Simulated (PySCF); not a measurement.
## Run report: CH6N (charge +1), geometry relaxation

System: CH6N, charge +1, SMILES C[NH3+].
Method: HF/3-21G, RHF (PySCF 2.14.0).

The geometry comes from this level: PBE0-D4/def2-TZVP symmetrised.

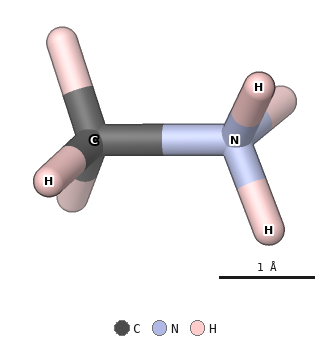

Figure 1. The starting structure (stick view, seen on its broad side).

The input (run.py):
```python
import numpy
from pyscf import gto, scf, symm
from pyscf.hessian import thermo
from pyscf.geomopt.geometric_solver import kernel as optimise

mol = gto.M(
    atom='''
C       -0.236521       0.307829      -0.697038
N        0.207279      -0.269771       0.610862
H       -0.052327      -0.425928      -1.478250
H       -1.298129       0.534331      -0.631450
H        0.334249       1.214177      -0.885115
H        0.053733       0.386014       1.380316
H        1.203491      -0.500216       0.598798
H       -0.303042      -1.127651       0.832908
''',
    basis='3-21g',
    verbose=3,
    max_memory=1860,
    charge=1,
)

mf = scf.RHF(mol)
mf.conv_tol = 1e-10
converged, mol_eq = optimise(mf, maxsteps=80)
print('converged:', converged)
print(mol_eq.tostring())

mf.reset(mol_eq)
mol = mol_eq
mf.kernel()
etot = mf.e_tot
print(f'total energy: {etot:.8f} hartree')
hess = mf.Hessian().kernel()
modes = thermo.harmonic_analysis(mol, hess)
print('frequencies (1/cm)', numpy.round(modes['freq_wavenumber'], 1))
symm.geom.TOLERANCE = 1e-3  # for the symmetry number
th = thermo.thermo(mf, modes['freq_au'], 298.15, 101325)
thermo.dump_thermo(mol, th)
```

Hardware: 1 thread of Arm Neoverse V2, 24 GiB of memory available, shared host.

Launch command:
```bash
OMP_NUM_THREADS=1 python run.py
```

Log:
```
#|     Arguments passed to driver run_optimizer():      |#
customengine              <pyscf.geomopt.geometric_solver.PySCFEngine object>
maxiter                   80
----------------------------------------------------------
Custom engine selected.
Bonds will be generated from interatomic distances less than 1.20 times sum of covalent radii
24 internal coordinates being used (instead of 24 Cartesians)
Internal coordinate system (atoms numbered from 1):
Distance 1-2
Distance 1-3
Distance 1-4
Distance 1-5
Distance 2-6
Distance 2-7
Distance 2-8
Angle 2-1-3
Angle 2-1-4
Angle 2-1-5
Angle 3-1-4
Angle 3-1-5
Angle 4-1-5
Angle 1-2-6
Angle 1-2-7
Angle 1-2-8
Angle 6-2-7
Angle 6-2-8
Angle 7-2-8
Dihedral 3-1-2-6
Dihedral 3-1-2-7
Dihedral 3-1-2-8
Dihedral 4-1-2-6
Dihedral 4-1-2-7
Dihedral 4-1-2-8
Dihedral 5-1-2-6
Dihedral 5-1-2-7
Dihedral 5-1-2-8
Translation-X 1-8
Translation-Y 1-8
Translation-Z 1-8
Rotation-A 1-8
Rotation-B 1-8
Rotation-C 1-8
<class 'geometric.internal.Distance'> : 7
<class 'geometric.internal.Angle'> : 12
<class 'geometric.internal.Dihedral'> : 9
<class 'geometric.internal.TranslationX'> : 1
<class 'geometric.internal.TranslationY'> : 1
<class 'geometric.internal.TranslationZ'> : 1
<class 'geometric.internal.RotationA'> : 1
<class 'geometric.internal.RotationB'> : 1
<class 'geometric.internal.RotationC'> : 1
> ===== Optimization Info: ====
> Job type: Energy minimization
> Maximum number of optimization cycles: 80
> Initial / maximum trust radius (Angstrom): 0.100 / 0.300
> Convergence Criteria:
> Will converge when all 5 criteria are reached:
>  |Delta-E| < 1.00e-06
>  RMS-Grad  < 3.00e-04
>  Max-Grad  < 4.50e-04
>  RMS-Disp  < 1.20e-03
>  Max-Disp  < 1.80e-03
> === End Optimization Info ===

Geometry optimization cycle 1
Cartesian coordinates (Angstrom)
 Atom        New coordinates             dX        dY        dZ
   C  -0.236521   0.307829  -0.697038    0.000000  0.000000  0.000000
   N   0.207279  -0.269771   0.610862    0.000000  0.000000  0.000000
   H  -0.052327  -0.425928  -1.478250    0.000000  0.000000  0.000000
   H  -1.298129   0.534331  -0.631450    0.000000  0.000000  0.000000
   H   0.334249   1.214177  -0.885115    0.000000  0.000000  0.000000
   H   0.053733   0.386014   1.380316    0.000000 -0.000000  0.000000
   H   1.203491  -0.500216   0.598798    0.000000  0.000000  0.000000
   H  -0.303042  -1.127651   0.832908    0.000000  0.000000  0.000000

WARN: Mole.unit (angstrom) is changed to Bohr

converged SCF energy = -95.058049733476
--------------- RHF_Scanner gradients ---------------
         x                y                z
0 C     0.0083000747    -0.0108027599     0.0244632580
1 N    -0.0083385978     0.0108527063    -0.0245756380
2 H     0.0014019051    -0.0050343086    -0.0044703571
3 H    -0.0066911065     0.0012041310     0.0010308449
4 H     0.0039134166     0.0056209566    -0.0006168763
5 H    -0.0001926840     0.0013973215     0.0025029860
6 H     0.0026968523    -0.0008302251     0.0005387849
7 H    -0.0010898605    -0.0024078217     0.0011269974
----------------------------------------------
cycle 1: E = -95.0580497335  dE = -95.058  norm(grad) = 0.0417366
Step    0 : Gradient = 1.476e-02/2.813e-02 (rms/max) Energy = -95.0580497335
Hessian Eigenvalues: 2.30000e-02 5.00000e-02 5.00000e-02 ... 4.39274e-01 4.39275e-01 4.39275e-01

Geometry optimization cycle 2
Cartesian coordinates (Angstrom)
 Atom        New coordinates             dX        dY        dZ
   C  -0.241495   0.314303  -0.711699   -0.004974  0.006474 -0.014661
   N   0.213514  -0.277886   0.629238    0.006235 -0.008115  0.018376
   H  -0.060788  -0.409509  -1.488695   -0.008461  0.016419 -0.010445
   H  -1.292956   0.540240  -0.651161    0.005173  0.005909 -0.019711
   H   0.321557   1.212646  -0.902051   -0.012692 -0.001531 -0.016936
   H   0.059160   0.378048   1.393900    0.005427 -0.007966  0.013584
   H   1.206648  -0.506432   0.613925    0.003157 -0.006216  0.015127
   H  -0.296908  -1.132625   0.847574    0.006134 -0.004974  0.014666
converged SCF energy = -95.0591420289326
--------------- RHF_Scanner gradients ---------------
         x                y                z
0 C     0.0025917480    -0.0033729383     0.0076376753
1 N    -0.0018736822     0.0024383520    -0.0055214204
2 H    -0.0010420951     0.0019830451    -0.0013913722
3 H     0.0005383786     0.0007647102    -0.0024655651
4 H    -0.0015324916    -0.0000977537    -0.0021438402
5 H     0.0004937993    -0.0007365508     0.0012036641
6 H     0.0002570670    -0.0005540451     0.0013645123
7 H     0.0005672760    -0.0004248195     0.0013163463
----------------------------------------------
cycle 2: E = -95.0591420289  dE = -0.0010923  norm(grad) = 0.0119974
Step    1 : Displace = 1.906e-02/2.122e-02 (rms/max) Trust = 1.000e-01 (=) Grad = 4.242e-03/8.742e-03 (rms/max) E (change) = -95.0591420289 (-1.092e-03) Quality = 1.015
Hessian Eigenvalues: 2.30000e-02 5.00000e-02 5.00000e-02 ... 4.38041e-01 4.39274e-01 4.39275e-01

Geometry optimization cycle 3
Cartesian coordinates (Angstrom)
 Atom        New coordinates             dX        dY        dZ
   C  -0.243880   0.317407  -0.718728   -0.002385  0.003104 -0.007029
   N   0.213996  -0.278513   0.630658    0.000482 -0.000627  0.001420
   H  -0.056634  -0.417193  -1.482556    0.004154 -0.007684  0.006138
   H  -1.294545   0.536984  -0.641119   -0.001589 -0.003257  0.010042
   H   0.327493   1.212523  -0.893179    0.005936 -0.000123  0.008873
   H   0.056303   0.382901   1.388521   -0.002857  0.004853 -0.005379
   H   1.206652  -0.503784   0.606602    0.000005  0.002647 -0.007324
   H  -0.300653  -1.131539   0.840832   -0.003745  0.001086 -0.006741
converged SCF energy = -95.0593361881203
--------------- RHF_Scanner gradients ---------------
         x                y                z
0 C     0.0001389252    -0.0001807514     0.0004090993
1 N    -0.0002395904     0.0003117983    -0.0007059206
2 H    -0.0001535516     0.0005927178     0.0006003365
3 H     0.0008369871    -0.0001708551    -0.0000730307
4 H    -0.0004609570    -0.0007114809     0.0001286662
5 H    -0.0000243389     0.0000034556    -0.0001470593
6 H    -0.0000952305     0.0000581418    -0.0000988323
7 H    -0.0000022439     0.0000969738    -0.0001132591
----------------------------------------------
cycle 3: E = -95.0593361881  dE = -0.000194159  norm(grad) = 0.00177329
Step    2 : Displace = 8.597e-03/1.068e-02 (rms/max) Trust = 1.414e-01 (+) Grad = 6.270e-04/8.575e-04 (rms/max) E (change) = -95.0593361881 (-1.942e-04) Quality = 1.037
Hessian Eigenvalues: 2.30000e-02 5.00000e-02 5.00000e-02 ... 4.38554e-01 4.39274e-01 4.39275e-01

Geometry optimization cycle 4
Cartesian coordinates (Angstrom)
 Atom        New coordinates             dX        dY        dZ
   C  -0.244347   0.318015  -0.720104   -0.000467  0.000608 -0.001376
   N   0.214301  -0.278909   0.631555    0.000305 -0.000396  0.000898
   H  -0.056532  -0.418039  -1.484172    0.000101 -0.000846 -0.001615
   H  -1.296244   0.537526  -0.641510   -0.001699  0.000542 -0.000391
   H   0.328153   1.214048  -0.893937    0.000660  0.001525 -0.000758
   H   0.056671   0.382420   1.389600    0.000368 -0.000480  0.001079
   H   1.207016  -0.504261   0.607684    0.000363 -0.000477  0.001082
   H  -0.300284  -1.132014   0.841914    0.000369 -0.000475  0.001081
converged SCF energy = -95.0593420082563
--------------- RHF_Scanner gradients ---------------
         x                y                z
0 C     0.0000376325    -0.0000490031     0.0001109470
1 N    -0.0000156250     0.0000203710    -0.0000460907
2 H     0.0000265441    -0.0000928246    -0.0000779636
3 H    -0.0001204018     0.0000204569     0.0000219221
4 H     0.0000721384     0.0001006547    -0.0000079941
5 H     0.0000066831    -0.0000203878    -0.0000116325
6 H    -0.0000227951     0.0000023277     0.0000084059
7 H     0.0000158237     0.0000184052     0.0000024059
----------------------------------------------
cycle 4: E = -95.0593420083  dE = -5.82014e-06  norm(grad) = 0.000258632
Step    3 : Displace = 1.506e-03/1.826e-03 (rms/max) Trust = 2.000e-01 (+) Grad = 9.144e-05/1.270e-04 (rms/max) E (change) = -95.0593420083 (-5.820e-06) Quality = 0.942
Hessian Eigenvalues: 2.30000e-02 5.00000e-02 5.00000e-02 ... 4.37129e-01 4.39274e-01 4.39275e-01

Geometry optimization cycle 5
Cartesian coordinates (Angstrom)
 Atom        New coordinates             dX        dY        dZ
   C  -0.244359   0.318031  -0.720140   -0.000012  0.000016 -0.000035
   N   0.214320  -0.278935   0.631613    0.000019 -0.000025  0.000057
   H  -0.056582  -0.417898  -1.484112   -0.000050  0.000141  0.000059
   H  -1.296100   0.537518  -0.641583    0.000144 -0.000008 -0.000072
   H   0.328043   1.213934  -0.893969   -0.000110 -0.000113 -0.000033
   H   0.056660   0.382458   1.389632   -0.000011  0.000038  0.000031
   H   1.207064  -0.504269   0.607674    0.000049 -0.000008 -0.000010
   H  -0.300314  -1.132055   0.841916   -0.000030 -0.000041  0.000003
converged SCF energy = -95.0593420757581
--------------- RHF_Scanner gradients ---------------
         x                y                z
0 C     0.0000022642    -0.0000029488     0.0000066653
1 N    -0.0000013574     0.0000017702    -0.0000040013
2 H     0.0000009419    -0.0000031036    -0.0000022648
3 H    -0.0000037995     0.0000005498     0.0000009582
4 H     0.0000024105     0.0000031382    -0.0000000073
5 H    -0.0000012615     0.0000035573     0.0000014097
6 H     0.0000035636    -0.0000001644    -0.0000018721
7 H    -0.0000027618    -0.0000027987    -0.0000008877
----------------------------------------------
cycle 5: E = -95.0593420758  dE = -6.75019e-08  norm(grad) = 1.32254e-05
```

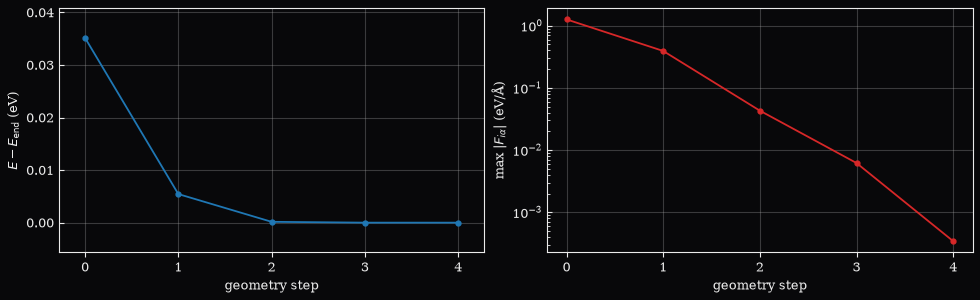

Figure 2. Progress of the relaxation, step by step (steps are counted from 0).

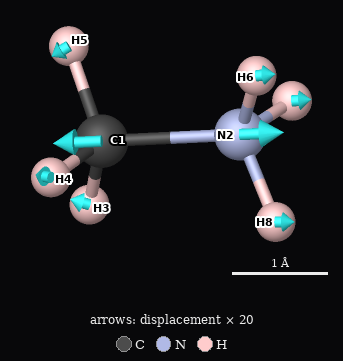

Figure 3. The starting structure with the displacements as teal arrows, magnified 20 times (ball-and-stick view, seen at a tilt). The two geometries are laid on each other by the best rigid fit. The energy falls by 0.035 eV in 4 geometry steps. The largest force component goes from 1.3 to 0.00034 eV/Å. C1 moves most after the best rigid fit: 0.026 Å. By element the largest moves are C 0.026 Å, N 0.024 Å, H 0.011 Å. Distances before and after: C1–N2 1.497 → 1.547 Å, C1–H3 1.087 → 1.077 Å, N2–H6 1.023 → 1.018 Å. (Atoms are counted from 1 in the order of the input.)

```
Step    4 : Displace = 1.070e-04/1.613e-04 (rms/max) Trust = 2.828e-01 (+) Grad = 4.676e-06/7.632e-06 (rms/max) E (change) = -95.0593420758 (-6.750e-08) Quality = 1.028
Hessian Eigenvalues: 2.30000e-02 5.00000e-02 5.00000e-02 ... 4.37129e-01 4.39274e-01 4.39275e-01
Converged! =D

converged: True
C          -0.24435933        0.31803064       -0.72013970
N           0.21432023       -0.27893460        0.63161281
H          -0.05658200       -0.41789767       -1.48411241
H          -1.29610037        0.53751796       -0.64158267
H           0.32804337        1.21393436       -0.89396945
H           0.05666017        0.38245844        1.38963156
H           1.20706449       -0.50426917        0.60767443
H          -0.30031357       -1.13205495        0.84191643
converged SCF energy = -95.0593420757579
total energy: -95.05934208 hartree
frequencies (1/cm) [ 280.4  905.2 1007.  1007.  1384.2 1384.2 1609.9 1653.1 1653.1 1704.3
 1844.6 1844.6 3255.3 3363.4 3363.4 3534.8 3610.9 3610.9]
temperature 298.1500 [K]
pressure 101325.00 [Pa]
Rotational constants [GHz] 85.26299 19.43138 19.43138
Symmetry number 3
Zero-point energy (ZPE) 0.08433 [Eh]   221407.134 [J/mol]
                           tot       elec      trans        rot        vib
Entropy [J/mol/K]       233.897      0.000    151.995     73.878      8.024
Cv [J/mol/K]             39.094      0.000     12.472     12.472     14.151
Cp [J/mol/K]             47.408      0.000     20.786     12.472     14.151
Internal energy [J/mol]                      3718.434   3718.434 222978.092
Internal energy [Eh]   -94.97158  -95.05934
Enthalpy [J/mol]                             6197.391   3718.434 222978.092
Enthalpy [Eh]          -94.97064
Gibbs free energy [J/mol]                  -39119.949 -18308.221 220585.614
Gibbs free energy [Eh] -94.99720
```

Trajectory as extended XYZ (Å, eV, eV/Å), 5 frames, from step=0 to step=4:
```
8
Properties=species:S:1:pos:R:3:forces:R:3 step=0 energy=-2586.66131
C    -0.2365    0.3078   -0.6970   -0.4268   0.5555  -1.2580
N     0.2073   -0.2698    0.6109    0.4288  -0.5581   1.2637
H    -0.0523   -0.4259   -1.4783   -0.0721   0.2589   0.2299
H    -1.2981    0.5343   -0.6314    0.3441  -0.0619  -0.0530
H     0.3342    1.2142   -0.8851   -0.2012  -0.2890   0.0317
H     0.0537    0.3860    1.3803    0.0099  -0.0719  -0.1287
H     1.2035   -0.5002    0.5988   -0.1387   0.0427  -0.0277
H    -0.3030   -1.1277    0.8329    0.0560   0.1238  -0.0580
8
Properties=species:S:1:pos:R:3:forces:R:3 step=1 energy=-2586.69103
C    -0.2415    0.3143   -0.7117   -0.1333   0.1734  -0.3927
N     0.2135   -0.2779    0.6292    0.0963  -0.1254   0.2839
H    -0.0608   -0.4095   -1.4887    0.0536  -0.1020   0.0715
H    -1.2930    0.5402   -0.6512   -0.0277  -0.0393   0.1268
H     0.3216    1.2126   -0.9021    0.0788   0.0050   0.1102
H     0.0592    0.3780    1.3939   -0.0254   0.0379  -0.0619
H     1.2066   -0.5064    0.6139   -0.0132   0.0285  -0.0702
H    -0.2969   -1.1326    0.8476   -0.0292   0.0218  -0.0677
8
Properties=species:S:1:pos:R:3:forces:R:3 step=2 energy=-2586.69631
C    -0.2439    0.3174   -0.7187   -0.0071   0.0093  -0.0210
N     0.2140   -0.2785    0.6307    0.0123  -0.0160   0.0363
H    -0.0566   -0.4172   -1.4826    0.0079  -0.0305  -0.0309
H    -1.2945    0.5370   -0.6411   -0.0430   0.0088   0.0038
H     0.3275    1.2125   -0.8932    0.0237   0.0366  -0.0066
H     0.0563    0.3829    1.3885    0.0013  -0.0002   0.0076
H     1.2067   -0.5038    0.6066    0.0049  -0.0030   0.0051
H    -0.3007   -1.1315    0.8408    0.0001  -0.0050   0.0058
8
Properties=species:S:1:pos:R:3:forces:R:3 step=3 energy=-2586.69647
C    -0.2443    0.3180   -0.7201   -0.0019   0.0025  -0.0057
N     0.2143   -0.2789    0.6316    0.0008  -0.0010   0.0024
H    -0.0565   -0.4180   -1.4842   -0.0014   0.0048   0.0040
H    -1.2962    0.5375   -0.6415    0.0062  -0.0011  -0.0011
H     0.3282    1.2140   -0.8939   -0.0037  -0.0052   0.0004
H     0.0567    0.3824    1.3896   -0.0003   0.0010   0.0006
H     1.2070   -0.5043    0.6077    0.0012  -0.0001  -0.0004
H    -0.3003   -1.1320    0.8419   -0.0008  -0.0009  -0.0001
8
Properties=species:S:1:pos:R:3:forces:R:3 step=4 energy=-2586.69647
C    -0.2444    0.3180   -0.7201   -0.0001   0.0002  -0.0003
N     0.2143   -0.2789    0.6316    0.0001  -0.0001   0.0002
H    -0.0566   -0.4179   -1.4841    0.0000   0.0002   0.0001
H    -1.2961    0.5375   -0.6416    0.0002   0.0000   0.0000
H     0.3280    1.2139   -0.8940   -0.0001  -0.0002   0.0000
H     0.0567    0.3825    1.3896    0.0001  -0.0002  -0.0001
H     1.2071   -0.5043    0.6077   -0.0002   0.0000   0.0001
H    -0.3003   -1.1321    0.8419    0.0001   0.0001   0.0000
```

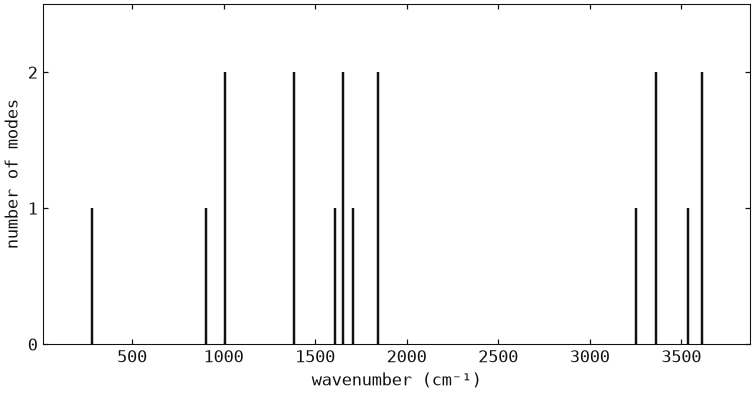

Figure 4. Harmonic vibrational wavenumbers from the force constants; neighbouring modes closer than 15 cm⁻¹ are counted in one stick. 18 modes from 280 to 3611 cm⁻¹, none imaginary.

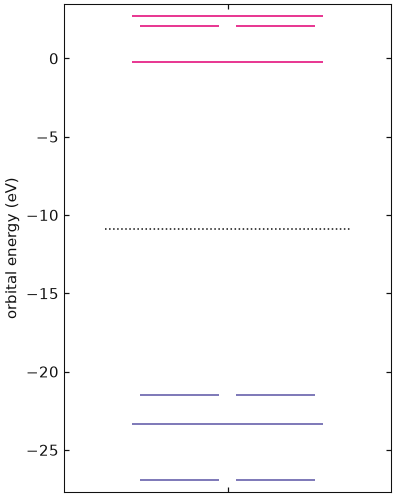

Figure 5. Orbital energies near the frontier; the dotted line parts filled from empty levels, and levels within 0.02 eV of each other stand side by side. Highest filled −21.52 eV, lowest empty −0.25 eV, 21.27 eV apart.

Key numbers:

| quantity | value |
| --- | --- |
| outcome | converged |
| total energy | −95.059342 hartree |
| basis functions | 30 |
| HOMO | −21.52 eV |
| LUMO | −0.25 eV |
| zero-point energy | 0.084330 hartree |
| wavenumbers, lowest and highest | 280 and 3611 cm⁻¹ |
| wall time | 2.4 s |
| peak memory | 0.14 GiB |
